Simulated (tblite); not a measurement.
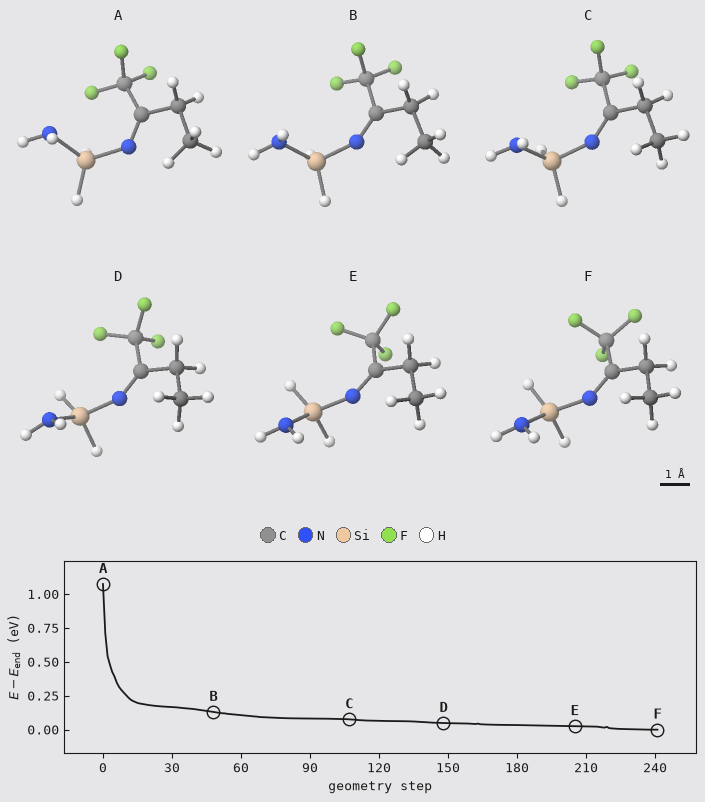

Frames of a relaxation of C4H9F3N2Si, marked on the history of the run. The picture is a ball-and-stick view, seen at a tilt.

These are results of GFN2-xTB geometry optimisation, gas phase in tblite 0.8.0, not measurements. 

Question: What happens along the run?

Answer: The atom that moves furthest after the best rigid fit is an F atom (1.97 Å). Largest moves by element: F 1.97 Å, H 1.56 Å, N 1.13 Å, C 0.57 Å, Si 0.41 Å. Among the contacts that change: F–Si 2.512 → 3.386 Å, N–Si 1.815 → 1.719 Å, C–F 1.406 → 1.343 Å, C–C 1.488 → 1.538 Å. Bond angles that change, for instance: C–N–Si 120.6° → 134.3°, N–Si–H 105.4° → 118.7°, Si–N–H 107.6° → 118.4°. Groups turn about N–Si by about 75°, C–C by about 65°, C–C by about 55°. After 241 geometry steps the energy has fallen by 1.075 eV. The run took 3.6 s on 1 thread of Arm Neoverse N1 (shared host). From step 0 to 48: an F atom moves most (0.58 Å), energy −0.944 eV. From step 48 to 107: H atoms move most (0.65 Å), energy −0.055 eV. From step 107 to 148: an H atom moves most (0.81 Å), energy −0.027 eV. From step 148 to 205: an F atom moves most (0.68 Å), energy −0.023 eV. From step 205 to 241: an F atom moves most (0.63 Å), energy −0.026 eV.
